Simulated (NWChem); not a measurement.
## Energy and gradient calculation of CH3BClFO (part 1 of 2)

System: CH3BClFO, SMILES OC(F)BCl.
Method: MP2/def2-SVP, RHF (NWChem 7.3.0).

The geometry comes from this level: PBE0-D4/def2-TZVP.

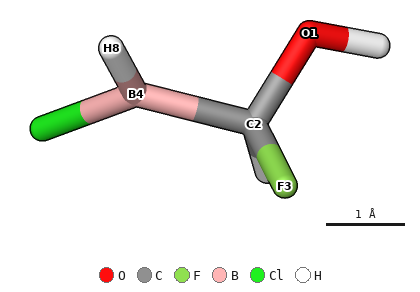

The structure (stick view, seen at an oblique angle; atoms are numbered from 1 in the order of the input). Bond lengths as drawn: B–C 1.59 Å, B–Cl 1.73 Å, B–H 1.19 Å, C–F 1.40 Å, C–H 1.10 Å, C–O 1.38 Å and H–O 0.96 Å.

The input:
```
echo
start run
title "CH3BClFO"
memory 2200 mb
charge 0

geometry units bohr noautosym nocenter noautoz
   O     -0.08598254     0.65554599     2.63749075
   C      0.86719532     0.11111590     0.27835666
   F      2.48517883    -1.97551969     0.39533071
   B     -1.44979788    -0.67406531    -1.46397083
   Cl    -2.08947018     1.02253081    -4.18990076
   H      1.17257506     1.51631624     3.62865210
   H      2.02805408     1.65823467    -0.46600646
   H     -2.75370891    -2.42187300    -0.92577683
end

basis spherical bse
   * library def2-SVP
end

scf
   thresh 1e-08
   maxiter 80
   print medium
end

mp2
   freeze core 9
   tight
end

task mp2 gradient
```

Run on 1 thread of Intel Xeon (Sapphire Rapids), 192 GiB of memory available, shared host.

Launched with:
```bash
nwchem run.nw > run.out
```

Output:
```
============================== echo of input deck ==============================
echo
start run
title "CH3BClFO"
memory 2200 mb
charge 0

geometry units bohr noautosym nocenter noautoz
   O     -0.08598254     0.65554599     2.63749075
   C      0.86719532     0.11111590     0.27835666
   F      2.48517883    -1.97551969     0.39533071
   B     -1.44979788    -0.67406531    -1.46397083
   Cl    -2.08947018     1.02253081    -4.18990076
   H      1.17257506     1.51631624     3.62865210
   H      2.02805408     1.65823467    -0.46600646
   H     -2.75370891    -2.42187300    -0.92577683
end

basis spherical bse
   * library def2-SVP
end

scf
   thresh 1e-08
   maxiter 80
   print medium
end

mp2
   freeze core 9
   tight
end

task mp2 gradient
================================================================================

             Northwest Computational Chemistry Package (NWChem) 7.3.0
             --------------------------------------------------------

           Job information
           ---------------

    nwchem branch   = 7.3.0
    use scalapack   = T
    input           = run.nw
    prefix          = run.
    data base       = ./run.db
    status          = startup
    nproc           =        1

           Memory information
           ------------------

    heap     =     72089598 doubles =      550.0 Mbytes
    stack    =     72089595 doubles =      550.0 Mbytes
    global   =    144179200 doubles =     1100.0 Mbytes (distinct from heap & stack)
    total    =    288358393 doubles =     2200.0 Mbytes
    verify   = yes
    hardfail = no

           Directory information
           ---------------------

  0 permanent = .
  0 scratch   = .

                                NWChem Input Module
                                -------------------

                                     CH3BClFO
                                     --------

                             Geometry "geometry" -> ""
                             -------------------------

 Output coordinates in a.u. (scale by  1.000000000 to convert to a.u.)

  No.       Tag          Charge          X              Y              Z
 ---- ---------------- ---------- -------------- -------------- --------------
    1 O                    8.0000    -0.08598254     0.65554599     2.63749075
    2 C                    6.0000     0.86719532     0.11111590     0.27835666
    3 F                    9.0000     2.48517883    -1.97551969     0.39533071
    4 B                    5.0000    -1.44979788    -0.67406531    -1.46397083
    5 Cl                  17.0000    -2.08947018     1.02253081    -4.18990076
    6 H                    1.0000     1.17257506     1.51631624     3.62865210
    7 H                    1.0000     2.02805408     1.65823467    -0.46600646
    8 H                    1.0000    -2.75370891    -2.42187300    -0.92577683

      Atomic Mass
      -----------

      O                 15.994910
      C                 12.000000
      F                 18.998400
      B                 11.009310
      Cl                34.968850
      H                  1.007825

 Effective nuclear repulsion energy (a.u.)     202.5817196479

            Nuclear Dipole moment (a.u.)
            ----------------------------
        X                 Y               Z
 ---------------- ---------------- ----------------
   -15.4411411600     2.8967612400   -49.9832559100

            XYZ format geometry
            -------------------
     8
 geometry
 O                    -0.04550000     0.34690002     1.39570010
 C                     0.45890003     0.05880001     0.14730001
 F                     1.31510010    -1.04540007     0.20920002
 B                    -0.76720005    -0.35670003    -0.77470006
 Cl                   -1.10570008     0.54110004    -2.21720016
 H                     0.62050004     0.80240006     1.92020014
 H                     1.07320008     0.87750006    -0.24660002
 H                    -1.45720011    -1.28160009    -0.48990004

 ==============================================================================
                                internuclear distances
 ------------------------------------------------------------------------------
       center one      |      center two      | atomic units |       a.u.
 ------------------------------------------------------------------------------
    2 C                |   1 O                |     2.60201  |     2.60201
    3 F                |   2 C                |     2.64303  |     2.64303
    4 B                |   2 C                |     3.00344  |     3.00344
    5 Cl               |   4 B                |     3.27388  |     3.27388
    6 H                |   1 O                |     1.81860  |     1.81860
    7 H                |   2 C                |     2.07250  |     2.07250
    8 H                |   4 B                |     2.24603  |     2.24603
 ------------------------------------------------------------------------------
                         number of included internuclear distances:          7
 ==============================================================================

 ==============================================================================
                                 internuclear angles
 ------------------------------------------------------------------------------
        center 1       |       center 2       |       center 3       |  degrees
 ------------------------------------------------------------------------------
    2 C                |   1 O                |   6 H                |   109.86
    1 O                |   2 C                |   3 F                |   110.45
    1 O                |   2 C                |   4 B                |   107.34
    1 O                |   2 C                |   7 H                |   112.00
    3 F                |   2 C                |   4 B                |   106.95
    3 F                |   2 C                |   7 H                |   105.21
    4 B                |   2 C                |   7 H                |   114.77
    2 C                |   4 B                |   5 Cl               |   119.89
    2 C                |   4 B                |   8 H                |   120.82
    5 Cl               |   4 B                |   8 H                |   119.30
 ------------------------------------------------------------------------------
                            number of included internuclear angles:         10
 ==============================================================================

 Summary of "ao basis" -> "" (spherical)
 ------------------------------------------------------------------------------
       Tag                 Description            Shells   Functions and Types
 ---------------- ------------------------------  ------  ---------------------
 *                          def2-SVP                  on all atoms

                      Basis "ao basis" -> "ao basis" (spherical)
                      -----
  [basis functions not shown]

 Summary of "ao basis" -> "ao basis" (spherical)
 ------------------------------------------------------------------------------
       Tag                 Description            Shells   Functions and Types
 ---------------- ------------------------------  ------  ---------------------
 O                          def2-SVP                 6       14   3s2p1d
 C                          def2-SVP                 6       14   3s2p1d
 F                          def2-SVP                 6       14   3s2p1d
 B                          def2-SVP                 6       14   3s2p1d
 Cl                         def2-SVP                 8       18   4s3p1d
 H                          def2-SVP                 3        5   2s1p

                                 NWChem SCF Module
                                 -----------------

                                     CH3BClFO

  ao basis        = "ao basis"
  functions       =    89
  atoms           =     8
  closed shells   =    24
  open shells     =     0
  charge          =   0.00
  wavefunction    = RHF
  input vectors   = atomic
  output vectors  = ./run.movecs
  use symmetry    = F
  symmetry adapt  = F

 Summary of "ao basis" -> "ao basis" (spherical)
 ------------------------------------------------------------------------------
       Tag                 Description            Shells   Functions and Types
 ---------------- ------------------------------  ------  ---------------------
 O                          def2-SVP                 6       14   3s2p1d
 C                          def2-SVP                 6       14   3s2p1d
 F                          def2-SVP                 6       14   3s2p1d
 B                          def2-SVP                 6       14   3s2p1d
 Cl                         def2-SVP                 8       18   4s3p1d
 H                          def2-SVP                 3        5   2s1p

 Forming initial guess at       0.1s

      Superposition of Atomic Density Guess
      -------------------------------------

 Sum of atomic energies:        -696.93382666

      Non-variational initial energy
      ------------------------------

 Total energy =    -698.701449
 1-e energy   =   -1364.397817
 2-e energy   =     463.114648
 HOMO         =      -0.311126
 LUMO         =      -0.019586

 Starting SCF solution at       0.3s

 ----------------------------------------------
         Quadratically convergent ROHF

 Convergence threshold     :          1.000E-08
 Maximum no. of iterations :           80
 Final Fock-matrix accuracy:          1.000E-10
 ----------------------------------------------

              iter       energy          gnorm     gmax       time
             ----- ------------------- --------- --------- --------
                 1     -697.7071715162  1.15D+00  1.98D-01      0.9
                 2     -697.7828640560  3.38D-01  7.15D-02      1.8
                 3     -697.7928359522  2.02D-02  3.26D-03      3.1
                 4     -697.7928855271  1.66D-04  4.08D-05      5.2
                 5     -697.7928855308  2.12D-08  4.87D-09      9.1
                 6     -697.7928855308  9.17D-10  3.76D-10     10.6

       Final RHF  results
       ------------------

         Total SCF energy =   -697.792885530808
      One-electron energy =  -1366.682885536050
      Two-electron energy =    466.308280357390
 Nuclear repulsion energy =    202.581719647851

        Time for solution =     10.3s

             Final eigenvalues
             -----------------

              1
    1 -104.8077
    2  -26.2745
    3  -20.5889
    4  -11.3600
    5  -10.5724
    6   -8.0469
    7   -8.0449
    8   -8.0442
    9   -7.6755
   10   -1.5727
   11   -1.3857
   12   -1.1273
   13   -0.9324
   14   -0.7730
   15   -0.7291
   16   -0.7158
   17   -0.6523
   18   -0.6320
   19   -0.5811
   20   -0.5495
   21   -0.5243
   22   -0.5044
   23   -0.4941
   24   -0.4445
   25    0.0811
   26    0.1685
   27    0.2268
   28    0.2455
   29    0.2809
   30    0.3132
   31    0.3435
   32    0.3692
   33    0.4314
   34    0.4803

                       ROHF Final Molecular Orbital Analysis
                       -------------------------------------

 Vector   11  Occ=2.000000D+00  E=-1.385688D+00
              MO Center=  1.6D-01,  3.1D-01,  1.2D+00, r^2= 7.5D-01
   Bfn.  Coefficient  Atom+Function         Bfn.  Coefficient  Atom+Function
  ----- ------------  ---------------      ----- ------------  ---------------
     2      0.527450  1 O  s                  3      0.325002  1 O  s
     1      0.266869  1 O  s                 75      0.167657  6 H  s
    16      0.157890  2 C  s

 Vector   12  Occ=2.000000D+00  E=-1.127251D+00
              MO Center= -1.0D+00,  4.2D-01, -2.0D+00, r^2= 9.4D-01
   Bfn.  Coefficient  Atom+Function         Bfn.  Coefficient  Atom+Function
  ----- ------------  ---------------      ----- ------------  ---------------
    59      0.672990  5 Cl s                 58     -0.503373  5 Cl s
    60      0.371254  5 Cl s                 44      0.152451  4 B  s

 Vector   13  Occ=2.000000D+00  E=-9.324330D-01
              MO Center=  4.3D-01,  1.7D-02,  3.3D-01, r^2= 2.0D+00
   Bfn.  Coefficient  Atom+Function         Bfn.  Coefficient  Atom+Function
  ----- ------------  ---------------      ----- ------------  ---------------
    16      0.445571  2 C  s                  6     -0.209708  1 O  pz
    15     -0.208694  2 C  s                 75     -0.171456  6 H  s
    80      0.171127  7 H  s                 44      0.164386  4 B  s
    33     -0.160451  3 F  py                30     -0.155842  3 F  s
     2     -0.151490  1 O  s

 Vector   14  Occ=2.000000D+00  E=-7.729627D-01
              MO Center=  5.1D-01, -1.9D-02,  5.3D-01, r^2= 1.9D+00
   Bfn.  Coefficient  Atom+Function         Bfn.  Coefficient  Atom+Function
  ----- ------------  ---------------      ----- ------------  ---------------
    18      0.266967  2 C  px                33     -0.265405  3 F  py
    75      0.211301  6 H  s                 80      0.202675  7 H  s
     4      0.186689  1 O  px                 6      0.176115  1 O  pz
    36      0.171648  3 F  py                 5      0.170473  1 O  py

 Vector   15  Occ=2.000000D+00  E=-7.290974D-01
              MO Center=  3.0D-01, -2.7D-01,  8.1D-02, r^2= 2.9D+00
   Bfn.  Coefficient  Atom+Function         Bfn.  Coefficient  Atom+Function
  ----- ------------  ---------------      ----- ------------  ---------------
    34      0.328104  3 F  pz                20     -0.267489  2 C  pz
    44      0.251415  4 B  s                 37     -0.219391  3 F  pz
     6      0.198096  1 O  pz                 5      0.160855  1 O  py
    33      0.159387  3 F  py

 Vector   16  Occ=2.000000D+00  E=-7.157650D-01
              MO Center=  8.8D-01, -4.4D-01,  3.8D-01, r^2= 1.7D+00
   Bfn.  Coefficient  Atom+Function         Bfn.  Coefficient  Atom+Function
  ----- ------------  ---------------      ----- ------------  ---------------
    32      0.421047  3 F  px                19     -0.297503  2 C  py
    35     -0.287331  3 F  px                 6      0.219891  1 O  pz
    33     -0.191263  3 F  py

 Vector   17  Occ=2.000000D+00  E=-6.522800D-01
              MO Center= -2.8D-01, -3.4D-01, -7.1D-01, r^2= 4.1D+00
   Bfn.  Coefficient  Atom+Function         Bfn.  Coefficient  Atom+Function
  ----- ------------  ---------------      ----- ------------  ---------------
    34      0.355496  3 F  pz                44     -0.301700  4 B  s
    37     -0.250613  3 F  pz                69     -0.206261  5 Cl pz
    85     -0.194104  8 H  s                 66     -0.180055  5 Cl pz
    59      0.162658  5 Cl s                 68      0.157066  5 Cl py
     4     -0.155664  1 O  px
```

Timing: the NWChem run behind this (8 atoms in its input) took 31 s on one thread of Intel Xeon Platinum 8488C (Sapphire Rapids). The machine was shared with other jobs.
